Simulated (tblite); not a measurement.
## Geometry relaxation, with input and output: C$_{3}$H$_{10}$Si$_{2}$

C$_{3}$H$_{10}$Si$_{2}$, SMILES C1C[SiH2]C[SiH2]1, computed with GFN2-xTB geometry optimisation, gas phase (tblite 0.8.0).

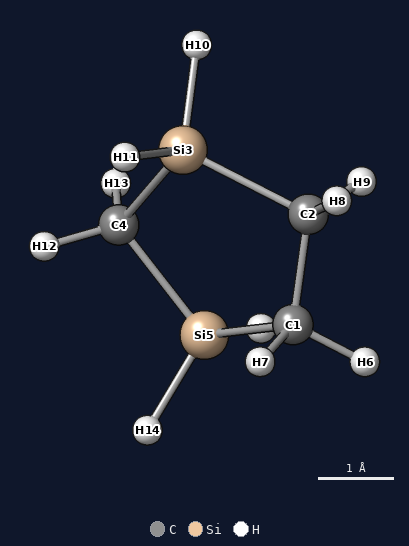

The starting structure (ball-and-stick view, seen at a tilt; atoms are numbered from 1 in the order of the input).

## The input
```
{"job": {"xc": "GFN2-xTB", "basis": "xTB", "kind": "relax"}, "charge": 0, "multiplicity": 1}
C     -1.369800     0.306200    -0.467900
C     -0.736100     1.107400     0.666800
Si     1.152600     0.821900     0.567100
C      1.356400    -0.902000    -0.147500
Si    -0.413800    -1.317700    -0.633700
H     -2.446000     0.130700    -0.276700
H     -1.295200     0.869100    -1.412100
H     -0.982800     2.169600     0.621200
H     -1.076600     0.722200     1.646000
H      1.781400     0.956000     1.899300
H      1.722800     1.806700    -0.385400
H      2.028800    -0.911400    -0.996900
H      1.720500    -1.608600     0.625300
H     -0.475400    -1.833600    -2.033100
H     -0.971200    -2.308400     0.305600
```

The first line tells a small driver script what to run in tblite; the rest is the geometry in Å.

Machine: 1 CPU thread, shared host.

Launched with:
```bash
OMP_NUM_THREADS=1 python <driver script> task.json out
```

## The program's output
```
step      E/eV     max force
  0    -406.86931    1.273
  1    -406.92316    0.588
  2    -406.94371    0.410
  3    -406.95515    0.290
  4    -406.96537    0.248
  5    -406.97092    0.170
  6    -406.97478    0.135
  7    -406.97835    0.146
  8    -406.98246    0.161
  9    -406.98626    0.163
 10    -406.98909    0.121
 11    -406.99117    0.111
 12    -406.99289    0.118
 13    -406.99413    0.072
 14    -406.99469    0.046
 15    -406.99494    0.040
 16    -406.99520    0.051
 17    -406.99548    0.050
 18    -406.99565    0.028
 19    -406.99571    0.015
 20    -406.99574    0.014
 21    -406.99578    0.018
 22    -406.99583    0.020
 23    -406.99588    0.019
 24    -406.99593    0.018
 25    -406.99597    0.015
 26    -406.99600    0.016
 27    -406.99602    0.014
 28    -406.99605    0.012
 29    -406.99607    0.011
 30    -406.99608    0.010
 31    -406.99610    0.015
 32    -406.99613    0.018
 33    -406.99617    0.017
 34    -406.99621    0.017
 35    -406.99624    0.013
 36    -406.99627    0.014
 37    -406.99631    0.018
 38    -406.99636    0.020
 39    -406.99641    0.017
 40    -406.99644    0.010
 41    -406.99646    0.008
 42    -406.99647    0.007
 43    -406.99648    0.008
 44    -406.99649    0.006
 45    -406.99650    0.005
 46    -406.99650    0.004
 47    -406.99650    0.003
 48    -406.99650    0.003
```

## Trajectory as extended XYZ (Å, eV, eV/Å), 12 frames, from step=0 to step=48
```
15
Properties=species:S:1:pos:R:3:forces:R:3 step=0 energy=-406.86931
C    -1.3698    0.3062   -0.4679   -0.4850   0.0980  -0.0920
C    -0.7361    1.1074    0.6668    0.4370  -0.2060   0.3680
Si    1.1526    0.8219    0.5671    0.4280   1.0380   0.3140
C     1.3564   -0.9020   -0.1475    0.0640  -0.4410   0.5560
Si   -0.4138   -1.3177   -0.6337   -0.4910  -0.9530  -0.6860
H    -2.4460    0.1307   -0.2767    0.4250   0.1790  -0.1660
H    -1.2952    0.8691   -1.4121   -0.0860  -0.0950   0.3260
H    -0.9828    2.1696    0.6212   -0.1530  -0.1210   0.0430
H    -1.0766    0.7222    1.6460   -0.0560   0.2110  -0.4330
H     1.7814    0.9560    1.8993   -0.0820   0.0250  -0.1930
H     1.7228    1.8067   -0.3854   -0.0360  -0.1090   0.1960
H     2.0288   -0.9114   -0.9969    0.1070  -0.1260   0.1090
H     1.7205   -1.6086    0.6253   -0.0490   0.3730  -0.6300
H    -0.4754   -1.8336   -2.0331   -0.0450   0.1050   0.3790
H    -0.9712   -2.3084    0.3056    0.0200   0.0240  -0.0890
15
Properties=species:S:1:pos:R:3:forces:R:3 step=4 energy=-406.96537
C    -1.3651    0.2972   -0.4646    0.0380  -0.0230  -0.0190
C    -0.7100    1.0986    0.6688   -0.0690  -0.0230  -0.0220
Si    1.1772    0.8656    0.5796   -0.0230  -0.1430  -0.0460
C     1.3337   -0.8944   -0.1356   -0.0190   0.0350  -0.0080
Si   -0.4382   -1.3590   -0.6586    0.0600   0.1020   0.1260
H    -2.4319    0.1474   -0.2833    0.0420   0.0570   0.0650
H    -1.3014    0.8684   -1.3924    0.0610   0.0090  -0.0110
H    -0.9952    2.1517    0.6248   -0.0390  -0.0310  -0.0560
H    -1.0849    0.7317    1.6252    0.0190  -0.0600   0.0320
H     1.7846    0.9648    1.9002    0.1050   0.1000   0.1350
H     1.7307    1.8146   -0.3791    0.1400   0.1870  -0.0450
H     2.0289   -0.9224   -0.9746   -0.0900   0.0350   0.0520
H     1.7277   -1.5985    0.5960   -0.0570   0.0570  -0.0170
H    -0.4836   -1.8387   -2.0304   -0.0780  -0.1350  -0.1930
H    -0.9770   -2.3192    0.3020   -0.0930  -0.1680   0.0060
15
Properties=species:S:1:pos:R:3:forces:R:3 step=8 energy=-406.98246
C    -1.3572    0.2921   -0.4662    0.0080  -0.0070   0.0080
C    -0.7072    1.0921    0.6678    0.0630   0.0160   0.0190
Si    1.1880    0.8735    0.5809    0.0160   0.1370   0.0370
C     1.3206   -0.8858   -0.1330   -0.0130   0.0010  -0.0080
Si   -0.4441   -1.3711   -0.6589   -0.0750  -0.0890  -0.0730
H    -2.4224    0.1625   -0.2732   -0.0370  -0.0160  -0.0020
H    -1.2894    0.8691   -1.3900    0.0550  -0.0290  -0.0350
H    -1.0072    2.1400    0.6150    0.0000   0.0020  -0.0030
H    -1.0830    0.7220    1.6241    0.0520  -0.0350   0.0010
H     1.8020    0.9882    1.9150   -0.0180   0.0490  -0.1260
H     1.7571    1.8453   -0.3742   -0.0010  -0.0520   0.1480
H     2.0152   -0.9178   -0.9662    0.0000   0.0420  -0.1100
H     1.7200   -1.5887    0.5910   -0.0260  -0.0270   0.1130
H    -0.5022   -1.8619   -2.0484   -0.0360   0.0010   0.1570
H    -0.9946   -2.3517    0.2944    0.0100   0.0060  -0.1260
15
Properties=species:S:1:pos:R:3:forces:R:3 step=13 energy=-406.99413
C    -1.3511    0.2875   -0.4649   -0.0280   0.0160  -0.0020
C    -0.6993    1.0896    0.6669   -0.0420   0.0000  -0.0060
Si    1.1922    0.8875    0.5825   -0.0140  -0.0650  -0.0280
C     1.3101   -0.8787   -0.1322    0.0050  -0.0060   0.0070
Si   -0.4537   -1.3817   -0.6604    0.0380   0.0390   0.0370
H    -2.4189    0.1706   -0.2706    0.0040  -0.0060  -0.0480
H    -1.2675    0.8576   -1.3929   -0.0010  -0.0280  -0.0020
H    -1.0148    2.1322    0.6112    0.0110   0.0220   0.0470
H    -1.0649    0.7079    1.6226    0.0250   0.0070   0.0110
H     1.8146    1.0200    1.9025    0.0120   0.0090   0.0260
H     1.7814    1.8639   -0.3396    0.0280   0.0410  -0.0190
H     1.9978   -0.9059   -0.9759   -0.0170  -0.0250   0.0440
H     1.7045   -1.5780    0.6041    0.0050   0.0420  -0.0530
H    -0.5264   -1.8843   -2.0353   -0.0070  -0.0090  -0.0200
H    -1.0086   -2.3804    0.2603   -0.0190  -0.0370   0.0080
15
Properties=species:S:1:pos:R:3:forces:R:3 step=17 energy=-406.99548
C    -1.3529    0.2880   -0.4649    0.0100  -0.0060   0.0000
C    -0.7016    1.0905    0.6666    0.0190   0.0060   0.0070
Si    1.1920    0.8867    0.5800    0.0050   0.0500   0.0050
C     1.3082   -0.8776   -0.1322   -0.0020   0.0070  -0.0060
Si   -0.4537   -1.3813   -0.6571   -0.0340  -0.0230  -0.0030
H    -2.4209    0.1700   -0.2789   -0.0210   0.0000  -0.0150
H    -1.2648    0.8524   -1.3953    0.0050   0.0040  -0.0120
H    -1.0139    2.1349    0.6193   -0.0010  -0.0010   0.0170
H    -1.0590    0.7072    1.6245   -0.0020  -0.0050   0.0040
H     1.8162    1.0247    1.9019   -0.0130  -0.0070  -0.0150
H     1.7874    1.8700   -0.3362   -0.0030  -0.0070   0.0040
H     1.9953   -0.9088   -0.9735    0.0150  -0.0070  -0.0280
H     1.7056   -1.5735    0.6013    0.0180  -0.0220   0.0310
H    -0.5301   -1.8868   -2.0333    0.0020   0.0110   0.0110
H    -1.0122   -2.3883    0.2558    0.0020  -0.0010   0.0000
15
Properties=species:S:1:pos:R:3:forces:R:3 step=21 energy=-406.99578
C    -1.3532    0.2883   -0.4650   -0.0020   0.0030  -0.0020
C    -0.7012    1.0910    0.6671   -0.0070  -0.0050   0.0000
Si    1.1921    0.8896    0.5788    0.0010  -0.0150  -0.0100
C     1.3085   -0.8774   -0.1323    0.0030  -0.0050   0.0030
Si   -0.4558   -1.3826   -0.6555    0.0130   0.0030   0.0060
H    -2.4228    0.1704   -0.2833    0.0070   0.0110  -0.0010
H    -1.2631    0.8512   -1.3967    0.0090   0.0020   0.0040
H    -1.0140    2.1354    0.6238   -0.0070  -0.0030   0.0020
H    -1.0574    0.7062    1.6252    0.0000  -0.0090  -0.0020
H     1.8150    1.0251    1.9005   -0.0040  -0.0020   0.0020
H     1.7890    1.8717   -0.3357    0.0010   0.0070  -0.0090
H     1.9952   -0.9106   -0.9753   -0.0100  -0.0030   0.0040
H     1.7074   -1.5732    0.6029   -0.0020   0.0130  -0.0050
H    -0.5308   -1.8860   -2.0319    0.0000   0.0060   0.0010
H    -1.0133   -2.3911    0.2553   -0.0020  -0.0030   0.0070
15
Properties=species:S:1:pos:R:3:forces:R:3 step=26 energy=-406.99600
C    -1.3520    0.2888   -0.4658    0.0030   0.0020   0.0000
C    -0.7015    1.0895    0.6678    0.0030   0.0000   0.0020
Si    1.1923    0.8902    0.5748   -0.0060   0.0120   0.0080
C     1.3086   -0.8779   -0.1320   -0.0060   0.0070  -0.0020
Si   -0.4558   -1.3836   -0.6517   -0.0140   0.0030  -0.0020
H    -2.4225    0.1758   -0.2876   -0.0020  -0.0010  -0.0010
H    -1.2567    0.8519   -1.3967    0.0100  -0.0010  -0.0040
H    -1.0175    2.1332    0.6287   -0.0010  -0.0030  -0.0010
H    -1.0563    0.7004    1.6247    0.0060  -0.0080   0.0010
H     1.8113    1.0243    1.8987    0.0030   0.0020  -0.0030
H     1.7897    1.8745   -0.3386   -0.0090  -0.0090   0.0010
H     1.9920   -0.9136   -0.9773    0.0040  -0.0030  -0.0010
H     1.7098   -1.5696    0.6050    0.0030  -0.0040   0.0010
H    -0.5312   -1.8824   -2.0297    0.0000  -0.0040  -0.0010
H    -1.0145   -2.3935    0.2578    0.0030   0.0090   0.0010
15
Properties=species:S:1:pos:R:3:forces:R:3 step=30 energy=-406.99608
C    -1.3514    0.2896   -0.4663   -0.0010   0.0000  -0.0010
C    -0.7017    1.0888    0.6685   -0.0010  -0.0010   0.0000
Si    1.1914    0.8913    0.5746    0.0040  -0.0080   0.0000
C     1.3077   -0.8772   -0.1320    0.0050  -0.0030   0.0010
Si   -0.4573   -1.3833   -0.6511    0.0100  -0.0010  -0.0030
H    -2.4222    0.1779   -0.2893    0.0000   0.0030  -0.0090
H    -1.2521    0.8520   -1.3974   -0.0010   0.0000   0.0020
H    -1.0192    2.1319    0.6302   -0.0020   0.0000   0.0090
H    -1.0545    0.6963    1.6247   -0.0010   0.0010  -0.0010
H     1.8108    1.0244    1.8980    0.0060   0.0040   0.0030
H     1.7879    1.8737   -0.3400   -0.0030   0.0020  -0.0040
H     1.9911   -0.9150   -0.9774   -0.0020   0.0070   0.0000
H     1.7107   -1.5682    0.6051   -0.0080   0.0000  -0.0010
H    -0.5314   -1.8821   -2.0290   -0.0020  -0.0060  -0.0020
H    -1.0143   -2.3923    0.2594   -0.0030   0.0020   0.0050
15
Properties=species:S:1:pos:R:3:forces:R:3 step=34 energy=-406.99621
C    -1.3501    0.2907   -0.4677    0.0070  -0.0060  -0.0070
C    -0.7019    1.0870    0.6698    0.0000  -0.0020   0.0050
Si    1.1915    0.8916    0.5750    0.0000   0.0040  -0.0040
C     1.3074   -0.8764   -0.1320   -0.0090  -0.0060  -0.0050
Si   -0.4575   -1.3833   -0.6509   -0.0030  -0.0090   0.0000
H    -2.4222    0.1827   -0.2966    0.0010  -0.0010  -0.0010
H    -1.2442    0.8523   -1.3982   -0.0020   0.0120  -0.0040
H    -1.0229    2.1292    0.6373    0.0040   0.0020   0.0030
H    -1.0518    0.6894    1.6247   -0.0120  -0.0050   0.0060
H     1.8131    1.0269    1.8977    0.0010   0.0030  -0.0080
H     1.7832    1.8730   -0.3440    0.0010   0.0030   0.0000
H     1.9897   -0.9144   -0.9781    0.0070   0.0050   0.0040
H     1.7092   -1.5672    0.6055    0.0020  -0.0080   0.0000
H    -0.5328   -1.8847   -2.0288   -0.0010  -0.0010   0.0170
H    -1.0151   -2.3892    0.2642    0.0030   0.0090  -0.0080
15
Properties=species:S:1:pos:R:3:forces:R:3 step=39 energy=-406.99641
C    -1.3468    0.2927   -0.4714   -0.0090   0.0140   0.0040
C    -0.7030    1.0829    0.6735   -0.0030   0.0010  -0.0010
Si    1.1905    0.8921    0.5742   -0.0010  -0.0080  -0.0010
C     1.3062   -0.8769   -0.1321    0.0140   0.0050   0.0080
Si   -0.4583   -1.3832   -0.6503    0.0080   0.0130   0.0010
H    -2.4203    0.1884   -0.3072   -0.0010  -0.0040   0.0010
H    -1.2341    0.8576   -1.3995    0.0040   0.0040   0.0070
H    -1.0258    2.1248    0.6479    0.0020  -0.0010  -0.0010
H    -1.0534    0.6782    1.6258   -0.0040  -0.0040  -0.0100
H     1.8176    1.0319    1.8935    0.0020   0.0020  -0.0040
H     1.7765    1.8729   -0.3494   -0.0010   0.0010   0.0030
H     1.9905   -0.9114   -0.9770   -0.0020  -0.0080   0.0030
H     1.7074   -1.5692    0.6049    0.0030   0.0050  -0.0070
H    -0.5353   -1.8906   -2.0241   -0.0020  -0.0090  -0.0120
H    -1.0162   -2.3823    0.2695   -0.0090  -0.0110   0.0090
15
Properties=species:S:1:pos:R:3:forces:R:3 step=43 energy=-406.99648
C    -1.3461    0.2946   -0.4726    0.0030  -0.0060  -0.0020
C    -0.7036    1.0815    0.6748    0.0000   0.0010  -0.0020
Si    1.1900    0.8922    0.5738   -0.0010   0.0020   0.0020
C     1.3069   -0.8764   -0.1317   -0.0030  -0.0030  -0.0040
Si   -0.4583   -1.3824   -0.6498   -0.0030  -0.0050  -0.0010
H    -2.4201    0.1904   -0.3116   -0.0010   0.0010   0.0010
H    -1.2291    0.8605   -1.3994   -0.0020   0.0040   0.0020
H    -1.0269    2.1232    0.6526    0.0000   0.0030   0.0010
H    -1.0545    0.6727    1.6249   -0.0010  -0.0010  -0.0010
H     1.8196    1.0343    1.8913    0.0030   0.0020   0.0020
H     1.7736    1.8733   -0.3512   -0.0020   0.0000   0.0020
H     1.9907   -0.9118   -0.9766    0.0020  -0.0040  -0.0040
H     1.7078   -1.5694    0.6043    0.0050   0.0010   0.0050
H    -0.5366   -1.8939   -2.0231    0.0000   0.0000   0.0050
H    -1.0177   -2.3807    0.2723    0.0010   0.0060  -0.0050
15
Properties=species:S:1:pos:R:3:forces:R:3 step=48 energy=-406.99650
C    -1.3458    0.2949   -0.4731   -0.0010   0.0020   0.0000
C    -0.7039    1.0810    0.6751    0.0010  -0.0010   0.0010
Si    1.1898    0.8920    0.5740    0.0020  -0.0020   0.0000
C     1.3071   -0.8769   -0.1320    0.0010   0.0020   0.0010
Si   -0.4584   -1.3824   -0.6499    0.0030   0.0010   0.0000
H    -2.4199    0.1909   -0.3128    0.0000   0.0000   0.0000
H    -1.2282    0.8621   -1.3990   -0.0010   0.0000  -0.0020
H    -1.0271    2.1229    0.6539    0.0000  -0.0010   0.0000
H    -1.0553    0.6710    1.6244    0.0000   0.0000   0.0020
H     1.8208    1.0353    1.8909   -0.0010  -0.0010  -0.0010
H     1.7721    1.8735   -0.3513   -0.0010   0.0010   0.0010
H     1.9910   -0.9127   -0.9771   -0.0020  -0.0010   0.0010
H     1.7088   -1.5690    0.6047    0.0000   0.0020  -0.0010
H    -0.5369   -1.8954   -2.0223    0.0000  -0.0010  -0.0010
H    -1.0184   -2.3792    0.2725   -0.0020   0.0000   0.0010
```

## Summary

- outcome: converged
- total energy: −406.9965 eV
- peak memory: 0.18 GiB

The GFN2-xTB geometry optimisation behind this (15 atoms in its input) took 0.42 s (wall time) on one thread of Arm Neoverse N1. The machine was shared, so the time is rough.
